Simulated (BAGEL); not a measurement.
# doublet [CH4BFO2]+ at 3 levels

Aim: a comparison of 3 runs (UHF/STO-3G, ROHF/6-31G*, ROHF/def2-SVP) of doublet [CH4BFO2]+. 

The results are computed with BAGEL 1.2.2.

### 1 The system as given

[CH4BFO2]+: 9 atoms, total charge +1, spin state doublet. SMILES of the parent species: `COB(O)F`. The shape is that of a PBE0-D4/def2-TZVP optimisation. This is one conformer, not always the lowest. That shape belongs to the parent species and isn't relaxed for this state.

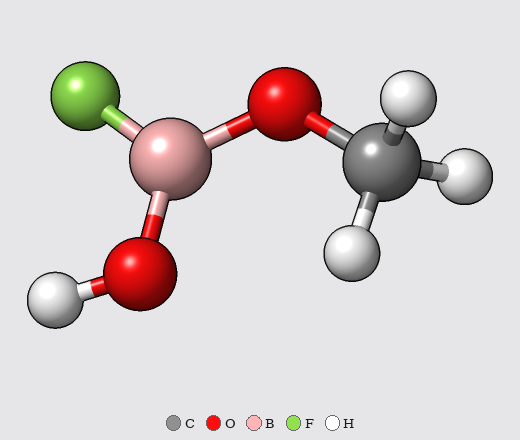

The structure, seen from a chosen angle (carbon grey, oxygen red, boron pink, fluorine green, hydrogen white).

### 2 A single-point energy at UHF/STO-3G (density fitting with qzvpp-jkfit) (run 1)

File input.json:

```json
{ "bagel" : [

{
  "title" : "molecule",
  "basis" : "sto-3g",
  "df_basis" : "qzvpp-jkfit",
  "angstrom" : true,
  "geometry" : [
    { "atom" : "C", "xyz" : [   -0.649300,    0.491300,   -1.085900 ] },
    { "atom" : "O", "xyz" : [   -0.487000,    0.689600,    0.304600 ] },
    { "atom" : "B", "xyz" : [    0.320400,   -0.085100,    1.049500 ] },
    { "atom" : "O", "xyz" : [    1.040400,   -1.114300,    0.524700 ] },
    { "atom" : "F", "xyz" : [    0.401500,    0.187700,    2.355300 ] },
    { "atom" : "H", "xyz" : [   -1.701500,    0.285200,   -1.291400 ] },
    { "atom" : "H", "xyz" : [   -0.040700,   -0.337700,   -1.451200 ] },
    { "atom" : "H", "xyz" : [   -0.363100,    1.407000,   -1.606600 ] },
    { "atom" : "H", "xyz" : [    1.567700,   -1.570100,    1.184000 ] }
  ]
},
{ "title" : "uhf", "charge" : 1, "nopen" : 1 },
{ "title" : "print", "file" : "orbitals.molden", "orbitals" : true }

]}
```

Started as:

```console
BAGEL_NUM_THREADS=1 BAGEL input.json > input.out
```

Standard output:

```text
* using 1 threads per process

  ===============================================================
  ===============================================================

  *** Geometry ***

  { "atom" : "C", "xyz" : [     -1.226999,      0.928422,     -2.052054 ] },
  { "atom" : "O", "xyz" : [     -0.920297,      1.303155,      0.575611 ] },
  { "atom" : "B", "xyz" : [      0.605468,     -0.160816,      1.983268 ] },
  { "atom" : "O", "xyz" : [      1.966071,     -2.105722,      0.991539 ] },
  { "atom" : "F", "xyz" : [      0.758725,      0.354702,      4.450872 ] },
  { "atom" : "H", "xyz" : [     -3.215369,      0.538950,     -2.440392 ] },
  { "atom" : "H", "xyz" : [     -0.076912,     -0.638161,     -2.742371 ] },
  { "atom" : "H", "xyz" : [     -0.686160,      2.658845,     -3.036034 ] },
  { "atom" : "H", "xyz" : [      2.962524,     -2.967059,      2.237436 ] },

  Number of auxiliary basis functions:      453

  Since a DF basis is specified, we compute 2- and 3-index integrals:
    o Being stored without compression. Storage requirement is 0.003 GB

  Number of basis functions:       29
  Number of electrons      :       40

    * METHOD: MOLECULE                             0.15

  *** Open-shell HF ***

  === Nuclear Repulsion ===
   174.2211037082

      * DIIS with orbital gradients will be used.

  === UHF iteration (sto-3g) ===
      0       -309.54946272          0.04316176           0.03
      1       -309.68828141          0.01421188           0.02
      2       -309.70773656          0.00662954           0.02
      3       -309.71253061          0.00322575           0.03
      4       -309.71528223          0.00093366           0.03
      5       -309.71547518          0.00024709           0.02
[... 16 lines of this table left out ...]
     22       -309.71556318          0.00000001           0.03
     23       -309.71556318          0.00000001           0.02
    * SCF iteration converged.

    * S^2 (UHF) is 0.7693

    * Permanent dipole moment:
           (    0.305770,    -0.067290,     1.068805) a.u.

    * METHOD: UHF                                  0.73

    * METHOD: PRINT                                0.00

  ===============================================================
```

It took 1 s on 1 thread of Intel Xeon 6975P-C (Granite Rapids), shared host.

### 3 A single-point energy at ROHF/6-31G(d) (density fitting with qzvpp-jkfit, spherical functions) (run 2)

File hf.json:

```json
{ "bagel": [

{
  "title": "molecule",
  "basis": "6-31gs.json",
  "df_basis": "qzvpp-jkfit",
  "angstrom": true,
  "geometry": [
    { "atom": "C", "xyz": [      -0.649300,       0.491300,      -1.085900 ] },
    { "atom": "O", "xyz": [      -0.487000,       0.689600,       0.304600 ] },
    { "atom": "B", "xyz": [       0.320400,      -0.085100,       1.049500 ] },
    { "atom": "O", "xyz": [       1.040400,      -1.114300,       0.524700 ] },
    { "atom": "F", "xyz": [       0.401500,       0.187700,       2.355300 ] },
    { "atom": "H", "xyz": [      -1.701500,       0.285200,      -1.291400 ] },
    { "atom": "H", "xyz": [      -0.040700,      -0.337700,      -1.451200 ] },
    { "atom": "H", "xyz": [      -0.363100,       1.407000,      -1.606600 ] },
    { "atom": "H", "xyz": [       1.567700,      -1.570100,       1.184000 ] }
  ]
},

{
  "title": "rohf",
  "charge": 1,
  "nopen": 1
},

{
  "title": "print",
  "file": "orbitals.molden",
  "orbitals": true
}

]}
```

The basis set 6-31G* is read from a file made from the Basis Set Exchange's data (not shown).

Started as:

```console
BAGEL_NUM_THREADS=1 BAGEL hf.json > hf.out
```

Standard output:

```text
* using 1 threads per process

  ===============================================================
  ===============================================================

  *** Geometry ***

  { "atom" : "C", "xyz" : [     -1.226999,      0.928422,     -2.052054 ] },
  { "atom" : "O", "xyz" : [     -0.920297,      1.303155,      0.575611 ] },
  { "atom" : "B", "xyz" : [      0.605468,     -0.160816,      1.983268 ] },
  { "atom" : "O", "xyz" : [      1.966071,     -2.105722,      0.991539 ] },
  { "atom" : "F", "xyz" : [      0.758725,      0.354702,      4.450872 ] },
  { "atom" : "H", "xyz" : [     -3.215369,      0.538950,     -2.440392 ] },
  { "atom" : "H", "xyz" : [     -0.076912,     -0.638161,     -2.742371 ] },
  { "atom" : "H", "xyz" : [     -0.686160,      2.658845,     -3.036034 ] },
  { "atom" : "H", "xyz" : [      2.962524,     -2.967059,      2.237436 ] },

  Number of auxiliary basis functions:      453

  Since a DF basis is specified, we compute 2- and 3-index integrals:
    o Being stored without compression. Storage requirement is 0.022 GB

  Number of basis functions:       78
  Number of electrons      :       40

    * METHOD: MOLECULE                             0.22

  *** Open-shell HF ***

  === Nuclear Repulsion ===
   174.2211037082

      * DIIS with orbital gradients will be used.

  === ROHF iteration (6-31gs.json) ===
      0       -313.51156572          0.04719730           0.11
      1       -313.69705798          0.03028500           0.10
      2       -313.75680198          0.01777189           0.10
      3       -313.79455843          0.00414174           0.10
      4       -313.80180726          0.00321143           0.09
      5       -313.81048286          0.00224550           0.09
[... 17 lines of this table left out ...]
     23       -313.81624224          0.00000001           0.10
     24       -313.81624224          0.00000001           0.10
    * SCF iteration converged.

    * S^2 (ROHF) is 0.7500

    * Permanent dipole moment:
           (    0.502447,    -0.189673,     1.481082) a.u.

    * METHOD: ROHF                                 2.54

    * METHOD: PRINT                                0.01

  ===============================================================
```

It took 3 s on 1 thread of Intel Xeon 6975P-C (Granite Rapids), shared host; peak memory 0.1 GiB.

### 4 The energy at ROHF/def2-SVP (density fitting with qzvpp-jkfit) (run 3)

File input.json:

```json
{ "bagel": [

{
  "title": "molecule",
  "basis": "svp",
  "df_basis": "qzvpp-jkfit",
  "angstrom": true,
  "geometry": [
    { "atom": "C", "xyz": [      -0.649300,       0.491300,      -1.085900 ] },
    { "atom": "O", "xyz": [      -0.487000,       0.689600,       0.304600 ] },
    { "atom": "B", "xyz": [       0.320400,      -0.085100,       1.049500 ] },
    { "atom": "O", "xyz": [       1.040400,      -1.114300,       0.524700 ] },
    { "atom": "F", "xyz": [       0.401500,       0.187700,       2.355300 ] },
    { "atom": "H", "xyz": [      -1.701500,       0.285200,      -1.291400 ] },
    { "atom": "H", "xyz": [      -0.040700,      -0.337700,      -1.451200 ] },
    { "atom": "H", "xyz": [      -0.363100,       1.407000,      -1.606600 ] },
    { "atom": "H", "xyz": [       1.567700,      -1.570100,       1.184000 ] }
  ]
},

{ "title": "rohf", "charge": 1, "nopen": 1 },

{ "title": "print", "file": "orbitals.molden", "orbitals": true }

]}
```

Started as:

```console
BAGEL_NUM_THREADS=1 BAGEL input.json > input.out
```

Standard output:

```text
* using 1 threads per process

  ===============================================================
  ===============================================================

  *** Geometry ***

  { "atom" : "C", "xyz" : [     -1.226999,      0.928422,     -2.052054 ] },
  { "atom" : "O", "xyz" : [     -0.920297,      1.303155,      0.575611 ] },
  { "atom" : "B", "xyz" : [      0.605468,     -0.160816,      1.983268 ] },
  { "atom" : "O", "xyz" : [      1.966071,     -2.105722,      0.991539 ] },
  { "atom" : "F", "xyz" : [      0.758725,      0.354702,      4.450872 ] },
  { "atom" : "H", "xyz" : [     -3.215369,      0.538950,     -2.440392 ] },
  { "atom" : "H", "xyz" : [     -0.076912,     -0.638161,     -2.742371 ] },
  { "atom" : "H", "xyz" : [     -0.686160,      2.658845,     -3.036034 ] },
  { "atom" : "H", "xyz" : [      2.962524,     -2.967059,      2.237436 ] },

  Number of auxiliary basis functions:      453

  Since a DF basis is specified, we compute 2- and 3-index integrals:
    o Being stored without compression. Storage requirement is 0.029 GB

  Number of basis functions:       90
  Number of electrons      :       40

    * METHOD: MOLECULE                             0.23

  *** Open-shell HF ***

  === Nuclear Repulsion ===
   174.2211037082

      * DIIS with orbital gradients will be used.

  === ROHF iteration (svp) ===
      0       -313.28978680          0.03881288           0.11
      1       -313.46837107          0.02532176           0.10
      2       -313.52399141          0.01450720           0.11
      3       -313.55732340          0.00344286           0.11
      4       -313.56504534          0.00261218           0.12
      5       -313.57261197          0.00184673           0.11
[... 17 lines of this table left out ...]
     23       -313.57774197          0.00000001           0.12
     24       -313.57774197          0.00000001           0.12
    * SCF iteration converged.

    * S^2 (ROHF) is 0.7500

    * Permanent dipole moment:
           (    0.507021,    -0.175074,     1.551712) a.u.

    * METHOD: ROHF                                 3.05

    * METHOD: PRINT                                0.01

  ===============================================================
```

Wall time 3.6 s (1 thread of Intel Xeon 6975P-C (Granite Rapids), shared host); peak memory 0.12 GiB.

### 5 The series

| run | level | energy (Eh) | ⟨S²⟩ | wall time |
| --- | --- | --- | --- | --- |
| 1 | UHF/STO-3G (density fitting with qzvpp-jkfit) | -309.715563 | 0.769 | 1 s |
| 2 | ROHF/6-31G* (density fitting with qzvpp-jkfit, spherical functions) | -313.816242 | 0.750 | 3 s |
| 3 | ROHF/def2-SVP (density fitting with qzvpp-jkfit) | -313.577742 | 0.750 | 3.6 s |

### 6 Outcome

```
           quantity          value
run 3: total energy  -313.57774 Eh
        run 3: ⟨S²⟩          0.750
```

In words: In run 1 the basis is minimal, so the values are rough. All runs together took 7.6 s, the longest 3.6 s.
